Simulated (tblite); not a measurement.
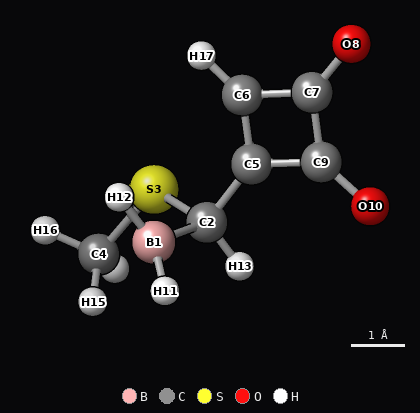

Figure 1. The input geometry (ball-and-stick view, seen at a tilt; atoms are numbered from 1 in the order of the input). Bond lengths as drawn: B–C 1.59 Å, B–H 1.18 to 1.20 Å, C–C 1.37 to 1.49 Å, C–H 1.09 to 1.13 Å, C–O 1.26 to 1.27 Å and C–S 1.80 to 1.82 Å.

## C6H7BO2S: geometry relaxation (part 1 of 2)

C6H7BO2S, computed with GFN2-xTB geometry optimisation, gas phase (tblite 0.8.0).

It belongs to a series of runs on one base structure; here: H on C replaced by SCH3.

Input
```
{"job": {"kind": "relax", "xc": "GFN2-xTB", "basis": "xTB"}, "charge": 0, "multiplicity": 1}
B      0.810000     1.502200    -0.357900
C      0.190600     0.050100    -0.533100
S      1.204600    -1.061400     0.488500
C      2.894600    -1.247200    -0.090500
C     -1.188800     0.069600     0.034600
C     -1.734700     0.162500     1.284600
C     -2.983600     0.099600     0.685700
O     -4.169500     0.118700     1.138100
C     -2.426100     0.001300    -0.571600
O     -2.825400    -0.097900    -1.766800
H      0.813800     2.278000    -1.268300
H      0.813900     1.980500     0.723500
H      0.150900    -0.259800    -1.577900
H      3.114400    -2.260700    -0.499700
H      3.189300    -0.462400    -0.825100
H      3.568300    -1.113200     0.802900
H     -1.429400     0.252000     2.323100
```

The first line tells a small driver script what to run in tblite; the rest is the geometry in Å.

Machine: 1 CPU thread, shared host.

Launch command:
```bash
OMP_NUM_THREADS=1 python <driver script> task.json out
```

The program's output
```
step      E/eV     max force
  0    -785.36111   10.721
  1    -784.67439   17.083
  2    -786.52521    2.059
  3    -786.61161    1.063
  4    -786.66371    0.565
  5    -786.69019    0.662
  6    -786.72277    0.571
  7    -786.73189    0.507
  8    -786.74150    0.289
  9    -786.75010    0.321
 10    -786.75764    0.289
 11    -786.76568    0.292
 12    -786.77480    0.295
 13    -786.78495    0.296
 14    -786.79630    0.328
 15    -786.80696    0.252
 16    -786.81468    0.229
 17    -786.81987    0.215
 18    -786.82416    0.182
 19    -786.82863    0.181
 20    -786.83255    0.181
 21    -786.83506    0.149
 22    -786.83672    0.101
 23    -786.83856    0.150
 24    -786.84104    0.204
 25    -786.84377    0.192
 26    -786.84613    0.123
 27    -786.84813    0.131
 28    -786.85035    0.139
 29    -786.85349    0.224
 30    -786.85774    0.242
 31    -786.86290    0.198
 32    -786.86894    0.212
 33    -786.87629    0.250
 34    -786.88521    0.306
 35    -786.89616    0.326
 36    -786.91073    0.384
 37    -786.93175    0.534
 38    -786.96302    0.783
 39    -786.96647    1.381
 40    -787.01535    0.964
 41    -787.04550    0.853
 42    -787.14067    0.703
 43    -787.17786    0.933
 44    -787.24499    0.559
 45    -787.28717    0.657
 46    -787.31454    0.656
 47    -787.33486    0.399
 48    -787.35615    0.287
 49    -787.38000    0.296
 50    -787.39697    0.268
 51    -787.41659    0.363
 52    -787.43349    0.387
 53    -787.45105    0.304
 54    -787.46835    0.332
 55    -787.48702    0.441
 56    -787.50611    0.424
 57    -787.52178    0.315
 58    -787.53131    0.222
 59    -787.53657    0.173
 60    -787.54100    0.216
 61    -787.54523    0.196
 62    -787.54909    0.164
 63    -787.55235    0.118
 64    -787.55503    0.127
 65    -787.55730    0.113
 66    -787.55921    0.093
 67    -787.56078    0.081
 68    -787.56214    0.075
 69    -787.56338    0.073
 70    -787.56463    0.080
 71    -787.56592    0.092
 72    -787.56721    0.092
 73    -787.56838    0.093
 74    -787.56940    0.083
 75    -787.57041    0.096
 76    -787.57163    0.114
 77    -787.57319    0.124
 78    -787.57497    0.124
 79    -787.57664    0.094
 80    -787.57801    0.090
 81    -787.57913    0.094
 82    -787.58008    0.099
 83    -787.58076    0.071
 84    -787.58116    0.042
 85    -787.58144    0.041
 86    -787.58172    0.051
 87    -787.58202    0.054
 88    -787.58232    0.050
 89    -787.58254    0.036
 90    -787.58272    0.038
 91    -787.58294    0.049
 92    -787.58327    0.054
 93    -787.58375    0.068
 94    -787.58433    0.067
 95    -787.58495    0.063
 96    -787.58552    0.066
 97    -787.58600    0.058
 98    -787.58646    0.052
 99    -787.58695    0.051
100    -787.58742    0.046
101    -787.58780    0.042
102    -787.58803    0.033
103    -787.58815    0.025
104    -787.58824    0.022
105    -787.58835    0.027
106    -787.58846    0.024
107    -787.58854    0.019
108    -787.58859    0.019
109    -787.58863    0.016
110    -787.58868    0.021
111    -787.58873    0.029
112    -787.58880    0.022
113    -787.58887    0.024
114    -787.58895    0.027
115    -787.58905    0.031
116    -787.58917    0.030
117    -787.58930    0.024
118    -787.58941    0.024
119    -787.58950    0.021
120    -787.58957    0.018
121    -787.58966    0.025
122    -787.58976    0.032
123    -787.58984    0.022
124    -787.58988    0.014
125    -787.58991    0.012
126    -787.58993    0.011
127    -787.58995    0.012
128    -787.58997    0.009
```

Trajectory as extended XYZ (Å, eV, eV/Å), 13 of the 129 frames kept, from step=0 to step=128
```
17
Properties=species:S:1:pos:R:3:forces:R:3 step=0 energy=-785.36111
B     0.8100    1.5022   -0.3579   -1.0810   1.1300   0.0370
C     0.1906    0.0501   -0.5331   -0.3150   0.6680  -0.3830
S     1.2046   -1.0614    0.4885   -0.1720  -0.9230   1.0220
C     2.8946   -1.2472   -0.0905    1.7750   0.4320  -0.2570
C    -1.1888    0.0696    0.0346    5.7170   0.0790   0.5900
C    -1.7347    0.1625    1.2846    2.3620   0.2140   1.9740
C    -2.9836    0.0996    0.6857   -9.5080   0.2410   4.9470
O    -4.1695    0.1187    1.1381    3.2640  -0.0540  -1.2140
C    -2.4261    0.0013   -0.5716   -2.5270  -0.6780  -9.5170
O    -2.8254   -0.0979   -1.7668    1.1910   0.2710   3.3510
H     0.8138    2.2780   -1.2683    0.4470  -0.6610   0.2830
H     0.8139    1.9805    0.7235    0.3490  -0.3730  -0.2160
H     0.1509   -0.2598   -1.5779   -0.0550  -0.3030   0.0350
H     3.1144   -2.2607   -0.4997   -0.5080   0.7690   0.1660
H     3.1893   -0.4624   -0.8251   -0.3900  -0.6440   0.4380
H     3.5683   -1.1132    0.8029   -0.7200  -0.0940  -0.7530
H    -1.4294    0.2520    2.3231    0.1730  -0.0730  -0.5030
17
Properties=species:S:1:pos:R:3:forces:R:3 step=11 energy=-786.76568
B     0.7091    1.5608   -0.3426    0.1360  -0.0100   0.0430
C     0.2157    0.0635   -0.4971    0.2170  -0.0040  -0.0810
S     1.1934   -1.1334    0.5480    0.1390  -0.0610   0.2490
C     2.9150   -1.2170   -0.0853   -0.1080   0.0510  -0.0230
C    -1.1505    0.0767    0.0342    0.1720   0.0000  -0.0360
C    -1.7272    0.1656    1.2666    0.0200  -0.0160  -0.0100
C    -3.1023    0.1060    0.7376   -0.1000  -0.0060  -0.0890
O    -4.2068    0.1175    1.1910   -0.0930   0.0000   0.0180
C    -2.4630    0.0067   -0.6746   -0.0180   0.0200   0.1630
O    -2.7942   -0.0966   -1.8151   -0.1300   0.0110  -0.1090
H     0.8861    2.2346   -1.2813    0.0040  -0.0980   0.0380
H     0.8817    1.9654    0.7369    0.0190   0.0170   0.0000
H     0.2079   -0.3255   -1.5129   -0.0050  -0.0560  -0.1210
H     3.0646   -2.2026   -0.5207   -0.0490   0.0540  -0.0120
H     3.1126   -0.4497   -0.8228   -0.1330   0.0810  -0.0010
H     3.5786   -1.0937    0.7682   -0.0790   0.0350  -0.0570
H    -1.3274    0.2338    2.2600    0.0080  -0.0170   0.0250
17
Properties=species:S:1:pos:R:3:forces:R:3 step=21 energy=-786.83506
B     0.7715    1.5044   -0.3159    0.0560  -0.0010  -0.0300
C     0.2550    0.0113   -0.4514    0.0180  -0.0130  -0.0250
S     1.1930   -1.1116    0.6992    0.0250   0.0170   0.0340
C     2.8371   -1.1569   -0.0880   -0.0590   0.0260  -0.0140
C    -1.1383    0.0615   -0.0009   -0.0210  -0.0220   0.0720
C    -1.7102    0.1507    1.2346   -0.0470  -0.0210   0.0150
C    -3.0899    0.1102    0.7155    0.0000   0.0210  -0.0180
O    -4.1931    0.1155    1.1718   -0.1290   0.0060   0.0740
C    -2.4688    0.0221   -0.6969    0.0330  -0.0100   0.0450
O    -2.8464   -0.0643   -1.8246    0.0670   0.0230  -0.1020
H     0.9615    2.1359   -1.2765    0.0410   0.0090  -0.0310
H     0.9514    1.9485    0.7467   -0.0200  -0.0420   0.0020
H     0.3163   -0.4177   -1.4515   -0.0130  -0.0400  -0.0370
H     2.9727   -2.1172   -0.5791   -0.0040   0.0130   0.0310
H     2.8978   -0.3537   -0.8115    0.0610   0.0440   0.0120
H     3.5767   -1.0255    0.6969    0.0060  -0.0050  -0.0810
H    -1.2934    0.1988    2.2218   -0.0150  -0.0060   0.0540
17
Properties=species:S:1:pos:R:3:forces:R:3 step=32 energy=-786.86894
B     0.8299    1.4265   -0.3498   -0.0350   0.0760   0.0420
C     0.2243   -0.0325   -0.4140   -0.0350  -0.1090   0.0580
S     1.2654   -0.9893    0.7967   -0.0850   0.0330  -0.0320
C     2.8311   -1.0749   -0.1254   -0.0700  -0.0180   0.0040
C    -1.1546    0.0204    0.0607   -0.0370  -0.0240   0.0500
C    -1.7701    0.1043    1.2741   -0.0440  -0.0030   0.0500
C    -3.1339    0.1045    0.7065    0.0020   0.0740  -0.0200
O    -4.2500    0.1453    1.1336    0.0580  -0.0350  -0.0890
C    -2.4500    0.0355   -0.6869    0.0460   0.0060  -0.1070
O    -2.7338    0.0233   -1.8478   -0.1540   0.0050   0.0990
H     1.1468    2.0237   -1.2947    0.1030  -0.0860  -0.1640
H     0.9582    1.8872    0.7066   -0.0470   0.1350   0.1540
H     0.2565   -0.5409   -1.3791    0.0600   0.0000   0.0040
H     2.8730   -2.0287   -0.6456    0.1090   0.0280   0.0150
H     2.8598   -0.2516   -0.8289    0.1260  -0.0110   0.0240
H     3.6277   -0.9910    0.6088    0.0300  -0.0440  -0.1470
H    -1.3875    0.1502    2.2752   -0.0260  -0.0270   0.0610
17
Properties=species:S:1:pos:R:3:forces:R:3 step=43 energy=-787.17786
B     0.9949    1.1918   -0.2717   -0.0050   0.5970   0.5930
C     0.0671   -0.0868   -0.2817    0.0470  -0.4950   0.1900
S     1.5738   -0.4428    0.7769   -0.0090   0.3440  -0.0430
C     2.9818   -0.9401   -0.3089   -0.1120   0.2270   0.1010
C    -1.2461   -0.0516    0.2896   -0.0710   0.1960   0.0710
C    -2.0160    0.0100    1.4241   -0.1240  -0.0360   0.0230
C    -3.2924    0.1440    0.6832   -0.0950  -0.0010  -0.2020
O    -4.4782    0.1972    0.8555    0.2380  -0.0160   0.5440
C    -2.4525    0.1394   -0.5868    0.1470  -0.1280   0.0460
O    -2.6153    0.2480   -1.7587   -0.0850   0.0540  -0.6510
H     1.7248    1.3279   -1.1968   -0.2790   0.2140   0.3310
H     0.6688    2.1018    0.4620    0.3250  -0.6490  -0.5870
H     0.0413   -0.7433   -1.1366    0.2370  -0.0560  -0.3650
H     2.8214   -1.8722   -0.8403   -0.2660   0.1500  -0.0820
H     3.1951   -0.0864   -0.9481    0.0030  -0.3980  -0.1870
H     3.8308   -1.0763    0.3526   -0.0590  -0.0200   0.2190
H    -1.8065   -0.0486    2.4757    0.1080   0.0180  -0.0030
17
Properties=species:S:1:pos:R:3:forces:R:3 step=53 energy=-787.45105
B     0.9589    1.2336   -0.1756    0.1680   0.0450  -0.0750
C     0.1085   -0.1179   -0.3445   -0.0560   0.0000  -0.0480
S     1.5416   -0.3438    0.7946   -0.0550   0.0390   0.0210
C     2.9032   -0.9494   -0.2623   -0.0580  -0.0740  -0.0490
C    -1.2296   -0.1114    0.1470    0.0710   0.2370   0.1280
C    -1.9121    0.0237    1.3288   -0.0920  -0.0500   0.0460
C    -3.2269    0.1465    0.6964    0.0460  -0.2570  -0.1560
O    -4.3632    0.1804    1.0734   -0.0770   0.1260  -0.1080
C    -2.4859    0.0829   -0.6673    0.0920  -0.0770   0.0420
O    -2.6958    0.1816   -1.8399   -0.1340  -0.0090   0.1600
H     1.6585    1.4713   -1.0833    0.1300   0.1650   0.0400
H     0.6108    2.0801    0.5485   -0.1880   0.0060   0.0080
H     0.2402   -0.6716   -1.2639    0.0080  -0.0620  -0.0640
H     2.6433   -1.8922   -0.7307   -0.0600  -0.1180   0.1220
H     3.1712   -0.2345   -1.0332   -0.0660   0.1040   0.1000
H     3.7310   -1.0798    0.4292    0.0400  -0.0850  -0.1060
H    -1.6608    0.0123    2.3729    0.2310   0.0120  -0.0610
17
Properties=species:S:1:pos:R:3:forces:R:3 step=64 energy=-787.55503
B     0.9636    1.3178   -0.1509   -0.0410  -0.0350   0.0610
C     0.1528   -0.0459   -0.4298   -0.0060   0.0200   0.0060
S     1.4963   -0.2808    0.8139   -0.0390  -0.0220   0.0000
C     2.8148   -1.0028   -0.2173    0.0140  -0.0050  -0.0680
C    -1.1917   -0.0931    0.0514   -0.0070   0.0410  -0.0120
C    -1.8144    0.0036    1.2683    0.0260   0.0670   0.0220
C    -3.1685    0.0816    0.7050   -0.0350  -0.0540   0.0080
O    -4.2895    0.1874    1.1163    0.0930  -0.0240   0.0140
C    -2.5031    0.0032   -0.6833    0.0410   0.0310  -0.0590
O    -2.8206    0.0826   -1.8314    0.0040  -0.0630  -0.0600
H     1.7499    1.6741   -0.9386    0.0620  -0.0030  -0.0210
H     0.4483    2.0776    0.5764    0.0320   0.0620  -0.0130
H     0.3457   -0.6068   -1.3367   -0.0290   0.0160   0.0040
H     2.4910   -1.9615   -0.6046   -0.0690  -0.1030   0.0260
H     3.0632   -0.3375   -1.0349    0.0020   0.0890  -0.0290
H     3.6830   -1.1449    0.4188   -0.0260   0.0220   0.0370
H    -1.4277    0.0576    2.2674   -0.0230  -0.0400   0.0850
```

Cost: the GFN2-xTB geometry optimisation behind this (17 atoms in its input) took 1.7 s on one thread of Arm Neoverse N1, with a peak memory of 0.18 GiB. The machine was shared with other jobs.
